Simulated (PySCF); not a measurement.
# C₄H₅BF₂: core binding energies at several levels of theory, part 2 of 4

PySCF 2.14.0. Atoms count from 0.

## Step 5: Core-electron binding energies: PBE0, X2C

The job: settings as JSON, then the geometry in Å.

```
{"job": {"kind": "xps", "xc": "PBE0"}, "charge": 0, "multiplicity": 1}
F      2.655472    -1.287363     0.746279
B      2.052507    -0.171196     0.369257
F      2.814589     0.899855     0.221522
C      0.536211    -0.113467     0.106193
C     -0.442204    -1.045625     0.163614
C     -1.540594    -0.107607    -0.250856
C     -0.428919     0.978460    -0.325113
H     -0.434555    -2.109814     0.420374
H     -2.325562     0.067771     0.503825
H     -2.035557    -0.346549    -1.207160
H     -0.251319     1.394072    -1.329943
H     -0.544834     1.816343     0.380791
```

Method: delta-SCF UKS PBE0, pcX-2 on the ionised atom, pcseg-1 elsewhere, spin-free X2C.

The program printed:

```text
ground state, core basis on atom 0 (F), 154 functions
  cycle   1  E = -379.79484081  |g| = 6.13e-01
  cycle   2  E = -379.74871888  |g| = 8.54e-01
  cycle   3  E = -379.86037118  |g| = 4.64e-02
  cycle   4  E = -379.86066263  |g| = 2.97e-02
  cycle   5  E = -379.86085479  |g| = 4.62e-03
  cycle   6  E = -379.86085692  |g| = 2.79e-03
  cycle   7  E = -379.86085855  |g| = 3.75e-04
  E(ground) = -379.86116717 Eh
hole in F 1s of atom 0
  cycle   1  E = -353.52587137  |g| = 2.59e+00
  cycle   2  E = -353.65302883  |g| = 1.97e+00
  cycle   3  E = -354.38471152  |g| = 3.12e-01
  cycle   4  E = -354.38853320  |g| = 2.61e-01
  cycle   5  E = -354.41985281  |g| = 2.93e-02
  cycle   6  E = -354.42018537  |g| = 1.65e-02
  cycle   7  E = -354.42031566  |g| = 2.03e-03
  cycle   8  E = -354.42031625  |g| = 1.07e-03
  cycle   9  E = -354.42031712  |g| = 2.29e-04
  E(ion) = -354.42071231 Eh   <S^2> = 0.7549   hole on atom = 1.000   binding energy = 692.270 eV
ground state, core basis on atom 1 (B), 154 functions
  cycle   1  E = -379.81219303  |g| = 8.68e-02
  cycle   2  E = -379.81128374  |g| = 1.07e-01
  cycle   3  E = -379.81304947  |g| = 1.16e-02
  cycle   4  E = -379.81305909  |g| = 8.05e-03
  cycle   5  E = -379.81307396  |g| = 9.83e-04
  cycle   6  E = -379.81307498  |g| = 2.35e-04
  E(ground) = -379.81312238 Eh
hole in B 1s of atom 1
  cycle   1  E = -372.12503062  |g| = 1.17e+00
  cycle   2  E = -371.23180995  |g| = 1.62e+00
  cycle   3  E = -372.38324437  |g| = 4.66e-01
  cycle   4  E = -372.48403157  |g| = 2.46e-01
  cycle   5  E = -372.51471209  |g| = 7.25e-02
  cycle   6  E = -372.51665953  |g| = 2.57e-02
  cycle   7  E = -372.51703871  |g| = 6.81e-03
  cycle   8  E = -372.51713972  |g| = 5.36e-03
  cycle   9  E = -372.51720665  |g| = 3.26e-03
  cycle  10  E = -372.51730501  |g| = 1.60e-03
  cycle  11  E = -372.51731846  |g| = 9.91e-04
  cycle  12  E = -372.51731964  |g| = 3.17e-04
  E(ion) = -372.51740107 Eh   <S^2> = 0.8302   hole on atom = 1.000   binding energy = 198.527 eV
ground state, core basis on atom 3 (C), 154 functions
  cycle   1  E = -379.81241361  |g| = 6.47e-02
  cycle   2  E = -379.81218331  |g| = 4.60e-02
  cycle   3  E = -379.81243706  |g| = 2.86e-02
  cycle   4  E = -379.81260226  |g| = 6.55e-03
  cycle   5  E = -379.81261224  |g| = 4.78e-04
  E(ground) = -379.81280508 Eh
hole in C 1s of atom 3
  cycle   1  E = -368.58822473  |g| = 1.53e+00
  cycle   2  E = -367.95077309  |g| = 1.82e+00
  cycle   3  E = -369.09688202  |g| = 3.75e-01
  cycle   4  E = -369.14283654  |g| = 1.88e-01
  cycle   5  E = -369.15763582  |g| = 3.77e-02
  cycle   6  E = -369.15831408  |g| = 7.97e-03
  cycle   7  E = -369.15836756  |g| = 4.59e-03
  cycle   8  E = -369.15840109  |g| = 2.31e-03
  cycle   9  E = -369.15841684  |g| = 1.77e-03
  cycle  10  E = -369.15842204  |g| = 5.82e-04
  cycle  11  E = -369.15842237  |g| = 1.44e-04
  E(ion) = -369.15864885 Eh   <S^2> = 0.7795   hole on atom = 1.000   binding energy = 289.914 eV
ground state, core basis on atom 4 (C), 154 functions
  cycle   1  E = -379.81239573  |g| = 6.19e-02
  cycle   2  E = -379.81211486  |g| = 4.02e-02
  cycle   3  E = -379.81219517  |g| = 3.58e-02
  cycle   4  E = -379.81252592  |g| = 1.23e-03
  cycle   5  E = -379.81252621  |g| = 3.76e-04
  E(ground) = -379.81272261 Eh
hole in C 1s of atom 4
  cycle   1  E = -368.56266987  |g| = 1.52e+00
  cycle   2  E = -367.89177394  |g| = 1.83e+00
  cycle   3  E = -369.07643061  |g| = 3.68e-01
  cycle   4  E = -369.12092424  |g| = 1.95e-01
  cycle   5  E = -369.13857965  |g| = 4.48e-02
  cycle   6  E = -369.13954925  |g| = 1.44e-02
  cycle   7  E = -369.13968129  |g| = 5.90e-03
  cycle   8  E = -369.13976859  |g| = 3.39e-03
  cycle   9  E = -369.13982097  |g| = 2.45e-03
  cycle  10  E = -369.13983543  |g| = 1.30e-03
  cycle  11  E = -369.13983668  |g| = 4.61e-04
  E(ion) = -369.14007718 Eh   <S^2> = 0.7989   hole on atom = 1.000   binding energy = 290.417 eV
ground state, core basis on atom 5 (C), 154 functions
  cycle   1  E = -379.81143636  |g| = 5.90e-02
  cycle   2  E = -379.81141211  |g| = 1.84e-02
  cycle   3  E = -379.81139880  |g| = 1.96e-02
  cycle   4  E = -379.81149062  |g| = 3.79e-03
  cycle   5  E = -379.81149313  |g| = 2.18e-04
  E(ground) = -379.81164124 Eh
hole in C 1s of atom 5
  cycle   1  E = -368.57351890  |g| = 1.52e+00
  cycle   2  E = -368.12049752  |g| = 1.68e+00
  cycle   3  E = -369.09119404  |g| = 2.99e-01
  cycle   4  E = -369.11250378  |g| = 1.89e-01
  cycle   5  E = -369.13058977  |g| = 3.46e-02
  cycle   6  E = -369.13114267  |g| = 7.62e-03
  cycle   7  E = -369.13117460  |g| = 2.70e-03
  cycle   8  E = -369.13118201  |g| = 1.26e-03
  cycle   9  E = -369.13118352  |g| = 9.31e-04
  cycle  10  E = -369.13118375  |g| = 2.54e-04
  E(ion) = -369.13125194 Eh   <S^2> = 0.7643   hole on atom = 1.000   binding energy = 290.628 eV
ground state, core basis on atom 6 (C), 154 functions
  cycle   1  E = -379.81148855  |g| = 5.92e-02
  cycle   2  E = -379.81142805  |g| = 2.28e-02
  cycle   3  E = -379.81138050  |g| = 2.61e-02
  cycle   4  E = -379.81155032  |g| = 4.51e-03
  cycle   5  E = -379.81155688  |g| = 1.71e-04
  E(ground) = -379.81172047 Eh
hole in C 1s of atom 6
  cycle   1  E = -368.57677156  |g| = 1.52e+00
  cycle   2  E = -368.11420545  |g| = 1.69e+00
  cycle   3  E = -369.09944638  |g| = 2.86e-01
  cycle   4  E = -369.12388580  |g| = 1.47e-01
  cycle   5  E = -369.13406331  |g| = 3.80e-02
  cycle   6  E = -369.13474328  |g| = 7.04e-03
  cycle   7  E = -369.13477004  |g| = 3.25e-03
  cycle   8  E = -369.13477795  |g| = 1.52e-03
  cycle   9  E = -369.13478070  |g| = 8.57e-04
  cycle  10  E = -369.13478106  |g| = 2.30e-04
  E(ion) = -369.13489237 Eh   <S^2> = 0.7645   hole on atom = 1.000   binding energy = 290.531 eV
```

Run time: 52 s. Hardware: 1 thread of Arm Neoverse V2, shared host; peak memory 0.59 GiB.

The holes in one table. −ε is the ground-state orbital energy:

| hole | stands for | environment | ΔSCF (eV) | −ε (eV) | ⟨S²⟩ |
| --- | --- | --- | --- | --- | --- |
| F1s on F0 | F0, F2 | fluorine bonded to B | 692.27 | 674.8 | 0.755 |
| B1s on B1 | B1 | boron bonded to C, 2 F | 198.53 | 187.1 | 0.830 |
| C1s on C3 | C3 | fully substituted alkene carbon | 289.91 | 278.5 | 0.780 |
| C1s on C4 | C4 | alkene CH | 290.42 | 279.1 | 0.799 |
| C1s on C5 | C5 | allylic sp3 CH2 | 290.63 | 278.8 | 0.764 |
| C1s on C6 | C6 | allylic sp3 CH2 | 290.53 | 278.7 | 0.765 |

Each hole run stands for the others of its class of like atoms.

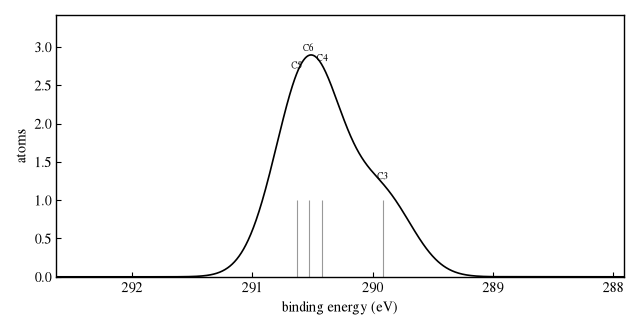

The C1s photoelectron lines, weighted by the number of atoms. Lines are broadened to a width of 0.60 eV (Gaussian).

## Step 6: Core holes by ΔSCF: PBE, X2C

The job, as its differences from that of step 5:

```diff
@@ -1,2 +1,2 @@
-{"job": {"kind": "xps", "xc": "PBE0"}, "charge": 0, "multiplicity": 1}
+{"job": {"kind": "xps", "xc": "PBE"}, "charge": 0, "multiplicity": 1}
 F      2.655472    -1.287363     0.746279
```

Method: delta-SCF UKS PBE, pcX-2 on the ionised atom, pcseg-1 elsewhere, spin-free X2C.

The program printed:

```text
ground state, core basis on atom 0 (F), 154 functions
  cycle   1  E = -379.74913535  |g| = 6.96e-01
  cycle   2  E = -379.56306254  |g| = 1.27e+00
  cycle   3  E = -379.84018184  |g| = 1.06e-01
  cycle   4  E = -379.84216073  |g| = 5.24e-02
  cycle   5  E = -379.84268587  |g| = 1.81e-02
  cycle   6  E = -379.84274825  |g| = 1.03e-02
  cycle   7  E = -379.84277532  |g| = 1.95e-03
  cycle   8  E = -379.84277596  |g| = 6.09e-04
  cycle   9  E = -379.84277615  |g| = 1.33e-04
  E(ground) = -379.84312454 Eh
hole in F 1s of atom 0
  cycle   1  E = -353.51446375  |g| = 2.61e+00
  cycle   2  E = -353.02168457  |g| = 2.43e+00
  cycle   3  E = -354.20805343  |g| = 6.29e-01
  cycle   4  E = -354.17904317  |g| = 6.36e-01
  cycle   5  E = -354.40377929  |g| = 1.40e-01
  cycle   6  E = -354.41100402  |g| = 9.04e-02
  cycle   7  E = -354.41468956  |g| = 9.49e-03
  cycle   8  E = -354.41472810  |g| = 4.58e-03
  cycle   9  E = -354.41473856  |g| = 1.24e-03
  cycle  10  E = -354.41473850  |g| = 4.14e-04
  E(ion) = -354.41520396 Eh   <S^2> = 0.7539   hole on atom = 1.000   binding energy = 691.929 eV
ground state, core basis on atom 1 (B), 154 functions
  cycle   1  E = -379.79460826  |g| = 9.20e-02
  cycle   2  E = -379.79223579  |g| = 1.41e-01
  cycle   3  E = -379.79536033  |g| = 2.45e-02
  cycle   4  E = -379.79534506  |g| = 2.24e-02
  cycle   5  E = -379.79547173  |g| = 3.84e-03
  cycle   6  E = -379.79547564  |g| = 8.79e-04
  cycle   7  E = -379.79547529  |g| = 1.66e-04
  E(ground) = -379.79553432 Eh
hole in B 1s of atom 1
  cycle   1  E = -372.12652200  |g| = 1.18e+00
  cycle   2  E = -370.48692940  |g| = 2.04e+00
  cycle   3  E = -372.34797987  |g| = 5.21e-01
  cycle   4  E = -372.35490803  |g| = 5.29e-01
  cycle   5  E = -372.51474857  |g| = 1.65e-01
  cycle   6  E = -372.52504462  |g| = 5.26e-02
  cycle   7  E = -372.52632269  |g| = 1.56e-02
  cycle   8  E = -372.52638951  |g| = 1.08e-02
  cycle   9  E = -372.52643375  |g| = 2.66e-03
  cycle  10  E = -372.52643911  |g| = 1.69e-03
  cycle  11  E = -372.52644233  |g| = 7.76e-04
  cycle  12  E = -372.52644253  |g| = 3.70e-04
  E(ion) = -372.52654357 Eh   <S^2> = 0.7948   hole on atom = 1.000   binding energy = 197.799 eV
ground state, core basis on atom 3 (C), 154 functions
  cycle   1  E = -379.79444284  |g| = 8.06e-02
  cycle   2  E = -379.79323247  |g| = 8.29e-02
  cycle   3  E = -379.79390724  |g| = 5.85e-02
  cycle   4  E = -379.79460029  |g| = 2.48e-02
  cycle   5  E = -379.79475444  |g| = 1.40e-03
  cycle   6  E = -379.79475568  |g| = 3.60e-04
  E(ground) = -379.79497372 Eh
hole in C 1s of atom 3
  cycle   1  E = -368.58408968  |g| = 1.54e+00
  cycle   2  E = -367.20095391  |g| = 2.28e+00
  cycle   3  E = -369.03823277  |g| = 5.12e-01
  cycle   4  E = -369.10192650  |g| = 3.53e-01
  cycle   5  E = -369.15102678  |g| = 9.13e-02
  cycle   6  E = -369.15464643  |g| = 2.45e-02
  cycle   7  E = -369.15493094  |g| = 7.09e-03
  cycle   8  E = -369.15494968  |g| = 3.96e-03
  cycle   9  E = -369.15495678  |g| = 9.64e-04
  cycle  10  E = -369.15495712  |g| = 4.56e-04
  E(ion) = -369.15522907 Eh   <S^2> = 0.7699   hole on atom = 1.000   binding energy = 289.522 eV
ground state, core basis on atom 4 (C), 154 functions
  cycle   1  E = -379.79446309  |g| = 7.67e-02
  cycle   2  E = -379.79328024  |g| = 7.11e-02
  cycle   3  E = -379.79306708  |g| = 7.54e-02
  cycle   4  E = -379.79463451  |g| = 4.05e-03
  cycle   5  E = -379.79464093  |g| = 1.26e-03
  cycle   6  E = -379.79464325  |g| = 2.80e-04
  E(ground) = -379.79486691 Eh
hole in C 1s of atom 4
  cycle   1  E = -368.56196378  |g| = 1.53e+00
  cycle   2  E = -367.21079622  |g| = 2.24e+00
  cycle   3  E = -369.03127524  |g| = 4.76e-01
  cycle   4  E = -369.07899568  |g| = 3.49e-01
  cycle   5  E = -369.13299719  |g| = 1.14e-01
  cycle   6  E = -369.13823533  |g| = 3.54e-02
  cycle   7  E = -369.13870614  |g| = 8.03e-03
  cycle   8  E = -369.13873468  |g| = 3.65e-03
  cycle   9  E = -369.13874158  |g| = 1.62e-03
  cycle  10  E = -369.13874366  |g| = 1.05e-03
  cycle  11  E = -369.13874431  |g| = 5.71e-04
  cycle  12  E = -369.13874429  |g| = 1.42e-04
  E(ion) = -369.13902609 Eh   <S^2> = 0.7777   hole on atom = 1.000   binding energy = 289.960 eV
ground state, core basis on atom 5 (C), 154 functions
  cycle   1  E = -379.79354323  |g| = 7.31e-02
  cycle   2  E = -379.79342123  |g| = 2.79e-02
  cycle   3  E = -379.79318760  |g| = 4.04e-02
  cycle   4  E = -379.79356969  |g| = 1.20e-02
  cycle   5  E = -379.79360900  |g| = 6.34e-04
  cycle   6  E = -379.79360810  |g| = 2.17e-04
  E(ground) = -379.79375650 Eh
hole in C 1s of atom 5
  cycle   1  E = -368.56883756  |g| = 1.53e+00
  cycle   2  E = -367.44902059  |g| = 2.13e+00
  cycle   3  E = -369.02521300  |g| = 4.57e-01
  cycle   4  E = -368.99913800  |g| = 4.78e-01
  cycle   5  E = -369.12509204  |g| = 7.63e-02
  cycle   6  E = -369.12763452  |g| = 2.27e-02
  cycle   7  E = -369.12784071  |g| = 6.95e-03
  cycle   8  E = -369.12785574  |g| = 3.41e-03
  cycle   9  E = -369.12785890  |g| = 7.67e-04
  cycle  10  E = -369.12785949  |g| = 3.42e-04
  E(ion) = -369.12789862 Eh   <S^2> = 0.7613   hole on atom = 1.000   binding energy = 290.233 eV
ground state, core basis on atom 6 (C), 154 functions
  cycle   1  E = -379.79360826  |g| = 7.34e-02
  cycle   2  E = -379.79335611  |g| = 3.64e-02
  cycle   3  E = -379.79280139  |g| = 5.72e-02
  cycle   4  E = -379.79364190  |g| = 1.37e-02
  cycle   5  E = -379.79369311  |g| = 6.19e-04
  cycle   6  E = -379.79369253  |g| = 2.12e-04
  E(ground) = -379.79386588 Eh
hole in C 1s of atom 6
  cycle   1  E = -368.57218294  |g| = 1.53e+00
  cycle   2  E = -367.44026014  |g| = 2.14e+00
  cycle   3  E = -369.04676257  |g| = 4.30e-01
  cycle   4  E = -369.04290399  |g| = 4.12e-01
  cycle   5  E = -369.12819230  |g| = 8.05e-02
  cycle   6  E = -369.13116325  |g| = 2.12e-02
  cycle   7  E = -369.13132446  |g| = 9.80e-03
  cycle   8  E = -369.13135965  |g| = 2.92e-03
  cycle   9  E = -369.13136273  |g| = 7.25e-04
  cycle  10  E = -369.13136325  |g| = 2.17e-04
  E(ion) = -369.13146507 Eh   <S^2> = 0.7616   hole on atom = 1.000   binding energy = 290.139 eV
```

Run time: 29 s. Hardware: 1 thread of Arm Neoverse V2, shared host; peak memory 0.55 GiB.

Binding energies by hole, beside the orbital energy of the ground state; the difference holds orbital relaxation and, for a density functional, its self-interaction error:

| hole | stands for | environment | ΔSCF (eV) | −ε (eV) | ⟨S²⟩ |
| --- | --- | --- | --- | --- | --- |
| F1s on F0 | F0, F2 | fluorine bonded to B | 691.93 | 660.8 | 0.754 |
| B1s on B1 | B1 | boron bonded to C, 2 F | 197.80 | 179.3 | 0.795 |
| C1s on C3 | C3 | fully substituted alkene carbon | 289.52 | 269.2 | 0.770 |
| C1s on C4 | C4 | alkene CH | 289.96 | 269.8 | 0.778 |
| C1s on C5 | C5 | allylic sp3 CH2 | 290.23 | 269.6 | 0.761 |
| C1s on C6 | C6 | allylic sp3 CH2 | 290.14 | 269.5 | 0.762 |

Each hole run stands for the others of its class of like atoms.

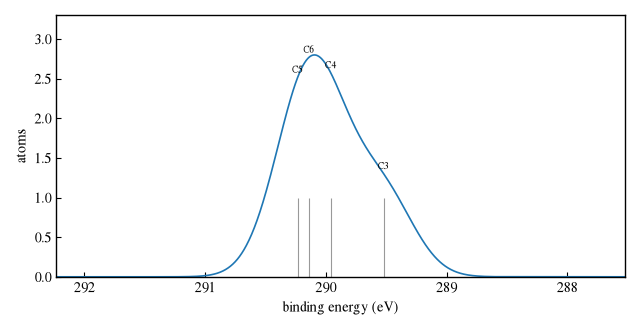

The C1s photoelectron lines, weighted by the number of atoms. Lines are broadened to a width of 0.60 eV (Gaussian).

(Continued in part 3 of 4.)
